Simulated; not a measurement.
**TeWO (2H monolayer (Janus)): band gap by G0W0 on PBE**

Aim: the quasiparticle gap of TeWO (2H monolayer (Janus)), starting from PBE.

Method: PBE, then G0W0 on it, plane waves, PAW.

**1. The starting structure**

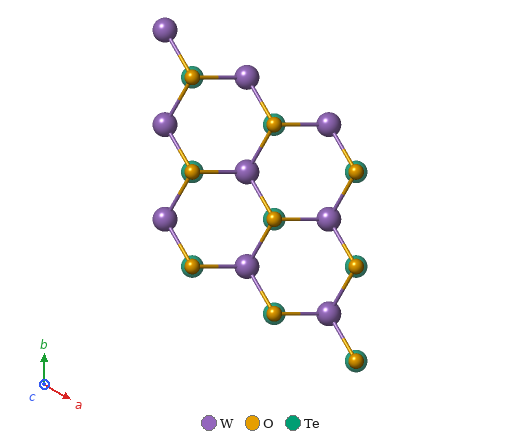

The starting structure, seen from above (tungsten purple, oxygen orange, tellurium teal). 3×3×1 cells are drawn.

The cell holds 3 atoms: 1 W, 1 O and 1 Te. Cell: a = 3.187 Å, b = 3.187 Å, c = 29.300 Å, α = 90.0°, β = 90.0°, γ = 120.0°. Vacuum lies along c.

The structure was relaxed with PBE. The runs that relaxed it are not among those shown. Spin-orbit coupling is left out unless a step names it. The Coulomb interaction is cut off across the vacuum.

**2. Bands along the symmetry lines**

Levels along a band path and on the mesh show where this functional puts the band edges.

This step: DFT, PBE, plane waves, PAW; PAW set soft_1.

File input.yaml:

```yaml
crystal:
  lattice:
    - [3.1874273731, 0.0, 0.0]
    - [-1.5937136866, 2.7603930778, 0.0]
    - [0.0, 0.0, 29.3]
  atoms:
    - { symbol: W, position: [0.3333333333, 0.6666666667, 0.5153992336] }
    - { symbol: O, position: [0.6666666667, 0.3333333333, 0.5520064464] }
    - { symbol: Te, position: [0.6666666667, 0.3333333333, 0.4479935536] }
  periodic: [true, true, false]
kpoints:
  mp_grid: { grid: [9, 9, 1] }
  band_path:
    path:
      - [0, 0, 0]
      - [0.5, 0, 0]
      - [0.3333333333333, 0.3333333333333, 0]
      - [0, 0, 0]
    npoints: 10
hamiltonian:
  xc: pbe
  pseudopotentials: { kind: paw, paw: { folder: soft_1 } }
scf:
  occupations: { method: fermi_dirac, width: 0.02 }
  n_extra_bands: 5
output:
  eigenvalues: true
  write_density: true
  write_potential: true
  elf: true
  volumetric_format: npy
```

Started as:

```
$ dft run input.yaml --threads 8 --pin off --max-ram 17510MiB --backend cpu --events-out ev --progress --plain --runs-dir out
```

Numbers of over 12 decimals in the logs are rounded to 6 here.

Log:

```text
scf.n_extra_bands = 5 over 18 filled bands (N_el = 36.0): the run solves 23 bands
Engine: dft, aarch64-unknown-linux-gnu
Pseudopotentials: kind: paw
Pseudopotential: W, paw, valence charge 14, recommended cutoff 420 eV (normal), soft_1/W.paw
Pseudopotential: O, paw, valence charge 6, recommended cutoff 420 eV (normal), soft_1/O.paw
Pseudopotential: Te, paw, valence charge 16, recommended cutoff 420 eV (normal), soft_1/Te.paw
Functional definition: PBE
  parameter kappa = 0.804
  parameter beta = 0.066725
  exchange = pbe_x(kappa = kappa, mu = beta*pi^2/3)
  correlation = pbe_c(beta = beta)
Crystal: 3 atoms, lattice volume = 257.798 Å³
Basis set: ecut = 420 eV, 5113 PW (Γ)
Bands: 23, of which v1, the nominal top of the filled ones, is band 18 counted from 1 (17 counted from 0)
Symmetry: 6 space group operations
Space group: P3m1 (ITA 156), of the structure as read, at distance tolerance 6.4e-5 Å
k-points: 12 of 81 (time reversal used)
Non-local potential: W, projectors of the file, l = 0: 3, l = 1: 2, l = 2: 2, l = 3: 1
Non-local potential: O, projectors of the file, l = 0: 2, l = 1: 2, l = 2: 1
Non-local potential: Te, projectors of the file, l = 0: 2, l = 1: 2, l = 2: 2, l = 3: 1
PAW form: soft (Blöchl's): semilocal exchange-correlation on the pseudo side does not see the compensation charge
PAW one-centre angular grid: W, 590 points (default); XC on 64 Gauss nodes
PAW one-centre angular grid: O, 110 points (default); XC on 64 Gauss nodes
PAW one-centre angular grid: Te, 590 points (default); XC on 64 Gauss nodes
Initial density: superposition of atomic densities (neutral atoms: chi_scale 0, normalization atom)
Initial wavefunctions: pseudopotential atomic-orbital guess
Functional: x = pbe(κ = 0.804, μ = 0.219515), c = pbe(β = 0.066725)
SCF iter   1: F=—  HF=-17934.597031 eV  |F-HF|=—  |Δ(HF+E_count)|=         —  Δρ=4.79e-2  dr2=1.10e1  ethr=3.10e-3  ⟨swp⟩=16.5  Hψ=2452  notcnv=0
preconditioner: auto → Resta (q_TF=auto, 1.965 Å⁻¹)  ε∞=2.1  [insulator: Δε(μ)=1.801 eV  Ē_g=8.724 eV  σ=0.020 eV  W_gap=1.00  n_scr=18 (ndim 8)  ℏωp=9.3 eV  f_vac=0.764  D(μ)=0.00/eV (n_scr^D=0)  ε∞_Penn≈2.1  vacuum switching on, ρ_ref=5.5e-3 e/Å³]
SCF iter   2: F=—  HF=-17935.962870 eV  |F-HF|=—  |Δ(HF+E_count)|=    1.37e0  Δρ=7.06e-2  dr2=5.59e1  ethr=3.10e-3  ⟨swp⟩=6.7  Hψ=956  notcnv=0  defer=12  recentre
preconditioner: auto → LDOS  [insulator: Δε(μ)=0.115 eV  Ē_g=8.794 eV  σ=0.020 eV  W_gap=0.87  n_scr=18 (ndim 8)  ℏωp=9.8 eV  f_vac=0.767  D(μ)=0.40/eV (n_scr^D=4)  ε∞_Penn≈2.2  β→1.0]
SCF iter   3: F=—  HF=-17933.291474 eV  |F-HF|=—  |Δ(HF+E_count)|=    2.67e0  Δρ=2.54e-2  dr2=3.75e0  ethr=3.10e-3  ⟨swp⟩=5.8  Hψ=933  notcnv=0  defer=4
SCF iter   4: F=—  HF=-17932.808048 eV  |F-HF|=—  |Δ(HF+E_count)|=   4.83e-1  Δρ=5.82e-3  dr2=4.75e-1  ethr=3.10e-3  ⟨swp⟩=3.8  Hψ=603  notcnv=0  defer=12
SCF iter   5: F=—  HF=-17932.754171 eV  |F-HF|=—  |Δ(HF+E_count)|=   5.39e-2  Δρ=3.51e-3  dr2=4.43e-2  ethr=1.32e-3  ⟨swp⟩=3.5  Hψ=534  notcnv=0  defer=5
SCF iter   6: F=—  HF=-17932.750708 eV  |F-HF|=—  |Δ(HF+E_count)|=   3.46e-3  Δρ=8.15e-4  dr2=2.44e-3  ethr=1.23e-4  ⟨swp⟩=4.0  Hψ=632  notcnv=0  defer=5
SCF iter   7: F=—  HF=-17932.750526 eV  |F-HF|=—  |Δ(HF+E_count)|=   1.81e-4  Δρ=2.38e-4  dr2=1.01e-4  ethr=6.77e-6  ⟨swp⟩=4.3  Hψ=704  notcnv=0  defer=5
SCF iter   8: F=—  HF=-17932.750617 eV  |F-HF|=—  |Δ(HF+E_count)|=   9.03e-5  Δρ=7.27e-5  dr2=1.68e-5  ethr=2.82e-7  ⟨swp⟩=3.8  Hψ=705  notcnv=0  defer=5
SCF iter   9: F=—  HF=-17932.750520 eV  |F-HF|=—  |Δ(HF+E_count)|=   9.72e-5  Δρ=1.82e-5  dr2=9.53e-7  ethr=4.66e-8  ⟨swp⟩=3.1  Hψ=467  notcnv=0  defer=5
SCF iter  10: F=-17932.750521 eV  HF=-17932.750521 eV  |F-HF|=3.75e-8  |Δ(HF+E_count)|=   1.66e-6  Δρ=4.16e-6  dr2=3.83e-8  ethr=2.78e-10  ⟨swp⟩=11.0  Hψ=1758  notcnv=0
SCF 1 converged in 10 iterations: F = -17932.750521 eV  dr2 = 3.83e-8
  greatest PAW one-centre occupation: 0.999 electrons in one spin orbital (limit 2), on the W atom at site 0 (counted from 0), in its partial waves of l = 0
NSCF: frozen V_eff on 31 k-points
WARN: The output density's exchange-correlation potential varies sharply where the density is thin. Do not read a vacuum level from v_tot or v_xc, or from such a field of the output density. On a cell that repeats whose density bears no net charge and no dipole along the vacuum's axis use v_es (v_loc + v_h of the components); under efield.dipole_correction with no amplitude use v_es + v_field, which holds any externa [...]
SCF converged after 10 iterations
Free energy (F): -17932.750521 eV
Harris-Foulkes:  -17932.750521 eV  (|F-HF|=3.75e-8)
Internal energy: -17932.750521 eV  (E = F + TS)
E sigma→0 (E₀):  -17932.750521 eV
Fermi energy:    -4.266610 eV
--- Per-component energies (eV) ---
  E_band       = -1048.887725
  E_kinetic    = 760.867173
  E_local      = -80082.694085  (includes V_loc(G=0)·N_el)
  E_nonlocal   = 93.848366
  E_hartree    = 39602.042434
  E_xc         = -460.874748
  E_vxc        = -423.578454  (∫ρ·V_xc dr)
  E_paw        = -13411.550134  (= ΣΔE_a)
  E_vpaw       = -601.407925  (= ΣTr[D̂ρ^β])
  E_aug_tail   = 0.000963  (compensation charges beyond the density's cutoff)
  E_ewald      = 35565.609510
  E_smearing   = -0.000000  (= −TS)
  E_closure    = -0.000000  (closes the sum)
  Σ components = -17932.750521   (vs F -17932.750521, Δ=0.00e0)
--- Band table (eV; the first three rows and the last of 12) ---
  k-point 0: bands = [... 14 lower, -8.9984, -5.7485, -5.7485, -4.5968, -2.4552 (-2.4552°), -2.4552 (-2.4552°), -2.2989 (-2.2991°), -1.2131, ... 1 higher]
  k-point 1: bands = [... 14 lower, -8.7748, -6.2902, -5.8885, -4.7445, -2.6774 (-2.6773°), -2.3410 (-2.3410°), -2.0774 (-2.0775°), -1.6711, ... 1 higher]
  k-point 2: bands = [... 14 lower, -8.4283, -7.7244, -6.0878, -5.3738, -3.3702, -2.4045, -2.1423 (-2.1423°), -1.2803, ... 1 higher]
  k-point 11: bands = [... 14 lower, -9.4809, -9.2679, -7.4673, -5.8658, -3.8359, -3.0157, -1.4271, -0.9878, ... 1 higher]
  ° read free of the cell's end (the report's vacuum.weakly_bound_levels)
```

Elapsed: 3.3 s, on 8 threads of Arm Neoverse V1, shared host; peak memory 0.66 GiB.

Numbers from this step:

* filled bands: 18
* gap: 0.7011 eV
* valence top at: Γ
* conduction bottom at: k = (0.400, 0.000, 0.000)
* least direct gap: 1.598 eV
* cell height: 29.30 Å
* thickness between outer atoms: 3.048 Å
* ionisation potential (top face): 5.842 eV
* electron affinity (top face): 5.141 eV

Over mesh and path the gap is 0.701 eV, from k = Γ to k = (0.400, 0.000, 0.000). The least direct gap found is 1.598 eV, at k = (0.111, 0.444, 0.000). The program's warnings for this run: xc potential rough in thin density.

The electronic bands at the labelled points (eV, zero at the top of the highest nominally filled band):

```csv
point,band 15,band 16,band 17,band 18,band 19,band 20,band 21,band 22
Γ,-4.40,-1.15,-1.15,0.00,2.14,2.14,2.30,3.38
M,-4.90,-3.14,-1.49,-1.20,0.71,2.11,2.57,3.76
K,-4.88,-4.67,-2.87,-1.27,0.76,1.58,3.17,3.61
Γ,-4.40,-1.15,-1.15,0.00,2.14,2.14,2.30,3.38
```

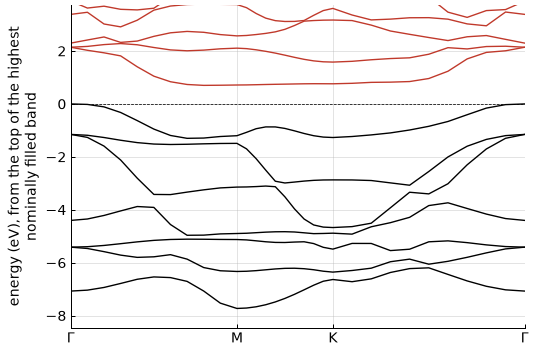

Electronic bands along the path; lines of filled and empty bands in two colours.

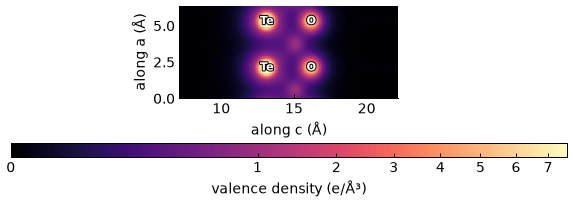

Valence density in the ca plane at fractional y = 0.333, with atoms of O and Te within 0.2 Å of it. It is the smooth field of the valence electrons, not physical close to the nuclei. The colour scale is stretched toward low values. The far vacuum is left out of the map.

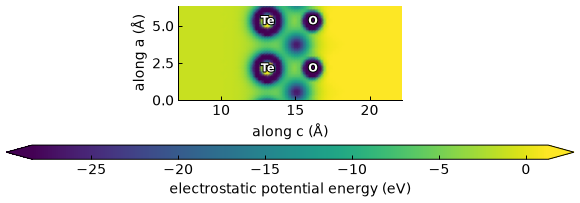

Electrostatic potential energy in the ca plane at fractional y = 0.333, with atoms of O and Te within 0.2 Å of it. With pseudopotentials it is smooth inside the atoms' cores, unlike the true potential. The far vacuum is left out of the map.

**3. One-shot GW**

G0W0 replaces the xc potential by a self-energy built once from the orbitals of the start. Levels are corrected in the window of bands that the input names, at points of the mesh.

This step: G0W0 on PBE, plane waves, PAW; PAW set soft_1.

input.yaml, the sections that differ from step 2:

```yaml
kpoints:
  mp_grid: { grid: [6, 6, 1] }
scf:
  occupations: { method: fixed }
  convergence: { dr2_threshold: 1.0e-10 }
gw:
  n_empty_bands: 499
  ecut_chi: 90.0
  qp_bands: [v2, c2]
  qp_kpoints: band_edges
  screening: { model: contour_deformation }
# crystal, hamiltonian: as in step 2
# output: removed
```

Log:

```text
[...]
Crystal: 3 atoms, lattice volume = 257.798 Å³
Basis set: ecut = 420 eV, 5113 PW (Γ)
Bands: 22, of which v1, the nominal top of the filled ones, is band 18 counted from 1 (17 counted from 0)
Symmetry: 6 space group operations
[...]
k-points: 7 of 36 (time reversal used)
[...]
SCF iter   1: F=—  HF=-17934.594840 eV  |F-HF|=—  |Δ(HF+E_count)|=         —  Δρ=4.80e-2  dr2=1.10e1  ethr=3.10e-3  ⟨swp⟩=7.9  Hψ=912  notcnv=0  defer=14
[...]
SCF iter  15: F=-17932.751478 eV  HF=-17932.751478 eV  |F-HF|=5.09e-11  |Δ(HF+E_count)|=  5.09e-11  Δρ=4.44e-8  dr2=5.20e-12  ethr=1.00e-12  ⟨swp⟩=13.1  Hψ=940  notcnv=0
SCF 1 converged in 15 iterations: F = -17932.751478 eV  dr2 = 5.20e-12
[...]
NSCF: frozen V_eff on 7 k-points
G₀W₀ screening: q 1/7
[... further progress lines ...]
SCF converged after 15 iterations
Free energy (F): -17932.751478 eV
[...]
Internal energy: -17932.751478 eV  (E = F + TS)
E sigma→0 (E₀):  -17932.751478 eV
Fermi energy:    -4.596438 eV
[...]
--- Band table (eV; the first three rows and the last of 7) ---
  k-point 0: bands = [... 14 lower, -8.9977, -5.7465, -5.7465, -4.5964, -2.4537 (-2.4537°), -2.4537 (-2.4537°), -2.2976, -1.2125]
  k-point 1: bands = [... 14 lower, -8.5805, -6.9283, -6.0002, -5.0142, -2.8996, -2.3194 (-2.3193°), -2.2937, -1.6158]
  k-point 2: bands = [... 14 lower, -9.4903, -7.9588, -6.1239, -5.8750, -3.8353, -2.5832, -1.8634, -0.8539]
  k-point 6: bands = [... 14 lower, -9.4809, -9.2675, -7.4666, -5.8638, -3.8339, -3.0140, -1.4254, -0.9860]
  ° read free of the cell's end (the report's vacuum.weakly_bound_levels)
--- G₀W₀: contour deformation, 7 samples at zero and on the imaginary axis and 2 off it, 36 q-points, 499 empty bands' worth ---
  eigenvalues of the whole cell's RPA ε∞ on this k-mesh (on a slab, of 1 + 4πα/V) = 1.1632, 4.2679, 4.2679; static W/v taken at q = 0 is 0.451223
  gw.qp_kpoints: band_edges: 7 of 7 stored k-points solved, in 1 pass; an edge of the gap read off the rows below is read off those points alone
    ik  band        ε_KS         Σx   Σc(E_QP)       V_xc       Z   E_QP_lin       E_QP  E_QP is
     0    17     -5.7465   -20.4329     0.8839   -19.3644  0.7123    -5.9320    -5.9311  root
     0    18     -4.5964   -19.9953     1.1809   -18.7028  0.7069    -4.7083    -4.7080  root
     0    19     -2.4537   -16.4565    -4.0231   -21.1030  0.7083    -1.8113    -1.8303  root
     0    20     -2.4537   -16.4565    -4.0231   -21.1030  0.7083    -1.8113    -1.8303  root
     1    17     -6.0002   -19.7871     0.8786   -18.6794  0.7152    -6.2313    -6.2293  root
     1    18     -5.0142   -21.0443     1.4397   -19.4941  0.7027    -5.1250    -5.1247  root
     1    19     -2.8996   -13.6608    -3.7230   -17.8361  0.7203    -2.4430    -2.4473  root
     1    20     -2.3194   -16.2613    -3.9298   -20.7611  0.7027    -1.7342    -1.7494  root
     2    17     -6.1239   -19.0785     1.0689   -17.7033  0.7257    -6.4335    -6.4302  root
     2    18     -5.8750   -20.3285     1.7473   -18.3999  0.6942    -6.0577    -6.0563  root
     2    19     -3.8353   -13.9253    -3.6563   -18.0368  0.7203    -3.3726    -3.3802  root
     2    20     -2.5832   -15.7197    -4.0671   -20.2754  0.7040    -2.0881    -2.0947  root
     3    17     -6.0855   -18.8521     1.2870   -17.2249  0.7318    -6.4297    -6.4257  root
     3    18     -5.7971   -20.6342     1.9156   -18.5483  0.7021    -5.9689    -5.9674  root
     3    19     -3.8800   -12.9406    -3.8492   -17.2020  0.7211    -3.4614    -3.4679  root
     3    20     -2.4874   -16.4883    -4.4707   -21.4613  0.6951    -1.9757    -1.9851  root
     4    17     -7.1489   -18.2986     1.4672   -16.4716  0.7252    -7.5119    -7.5088  root
     4    18     -5.4416   -20.4105     1.3466   -18.8934  0.7079    -5.6129    -5.6122  root
     4    19     -3.6353   -14.6000    -3.5039   -18.5674  0.7200    -3.1635    -3.1717  root
     4    20     -2.7171   -14.2836    -4.0797   -18.8027  0.7055    -2.2802    -2.2778  root
     5    17     -7.5991   -20.1891     2.7008   -17.1233  0.7041    -7.9690    -7.9641  root
     5    18     -5.5922   -19.4894     1.1704   -18.0980  0.7117    -5.8146    -5.8132  root
     5    19     -3.8191   -14.1540    -3.6846   -18.2800  0.7138    -3.3700    -3.3778  root
     5    20     -2.7837   -15.6414    -4.2137   -20.3583  0.6919    -2.2823    -2.2806  root
     6    17     -7.4666   -20.9071     2.7851   -17.7933  0.7019    -7.7991    -7.7953  root
     6    18     -5.8638   -18.4172     0.8064   -17.3658  0.7130    -6.1108    -6.1088  root
     6    19     -3.8339   -15.1495    -3.9502   -19.5400  0.7012    -3.3851    -3.3935  root
     6    20     -3.0140   -14.7984    -3.7139   -19.0252  0.7096    -2.4914    -2.5012  root
```

Run time: 3.5 min. Hardware: 8 threads; peak memory 7.1 GiB; 26 min of CPU time.

This step gave:

```
bands summed                                    : 517
plane waves in the screening matrix             : 543
q-points in the mesh                            : 36
G0W0 gap over the corrected points              : 1.240 eV
k of the valence top                            : 0, 0, 0
k of the conduction bottom                      : 0, -0.5, 0
starting gap on the mesh                        : 0.7164 eV
Z at the valence top                            : 0.7069
Z at the conduction bottom                      : 0.7211
least direct G0W0 gap over the corrected points : 2.435 eV
```

Over all 7 irreducible mesh points the G0W0 gap is 1.240 eV, from k = Γ to k = (0.000, -0.500, 0.000). The PBE gap of this run on the mesh is 0.716 eV. The two states that bound the G0W0 gap lie that far apart at the start, so the correction of the gap is 1.240 − 0.716 = +0.524 eV. The start of this run differs from the step before in mesh (9×9×1 and 6×6×1). The program's warnings for this run: metallic iterate.

Labels follow the order of the start: v1 is the top filled band, c1 the lowest empty one; levels that stay degenerate share a row, the window can cut a multiplet, doubted levels are not marked in this list, bands outside the window were not corrected, and the list may be a part of the corrected levels. Levels before and after the correction, in eV, zero at the valence-band top of each column:

```
           conduction bottom  valence top
Kohn-Sham               0.72         0.00
     G0W0               1.24         0.00
```

```
                   level  occupation  energy (eV)
Kohn-Sham           Γ v2           2       -1.150
Kohn-Sham           Γ v1           2        0.000
Kohn-Sham        Γ c1-c2           0        2.143
Kohn-Sham  (0 -0.5 0) v2           2       -1.489
Kohn-Sham  (0 -0.5 0) v1           2       -1.201
Kohn-Sham  (0 -0.5 0) c1           0        0.716
Kohn-Sham  (0 -0.5 0) c2           0        2.109
     G0W0           Γ v2           2       -1.223
     G0W0           Γ v1           2        0.000
     G0W0        Γ c1-c2           0        2.878
     G0W0  (0 -0.5 0) v2           2       -1.718
     G0W0  (0 -0.5 0) v1           2       -1.259
     G0W0  (0 -0.5 0) c1           0        1.240
     G0W0  (0 -0.5 0) c2           0        2.723
```

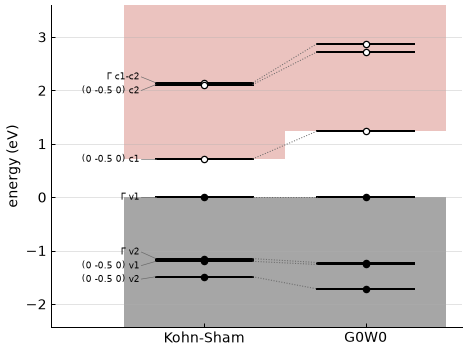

Levels before and after the correction. Shaded: valence and conduction bands. Filled marks are occupied levels, open marks empty ones.

The parts of the quasiparticle energy for the two states that bound the G0W0 gap, in eV on the run's own scale (QP = start + Σx + Σc − Vxc, with Σc at the quasiparticle energy):

```csv
edge,k,band,start,Σx,Σc,Vxc,Z,QP
valence top,Γ,18,−4.596,−19.995,1.181,−18.703,0.707,−4.708
conduction bottom,"(0.000, -0.500, 0.000)",19,−3.880,−12.941,−3.849,−17.202,0.721,−3.468
```

(Continued in part 2 of 2.)

[Paths, hosts, dates, memory and timing lines, banners, echoed tables and standing remarks are left out of the program output.]

[Logs are printed without paths, hosts, clocks, repeated set-up lines and the standing remarks that a program may print on its own settings, such as how far it seeks lower states.]

[Runs of the session that timed out or met a known fault of the program may be left out.]

[Cells called generated may have been cut or substituted from an entry of the Crystallography Open Database or the Materials Project.]

[Hosts, paths, dates, database ids (printed as entryN), source tags and the programs' standing remarks are cut or masked in the printed files.]
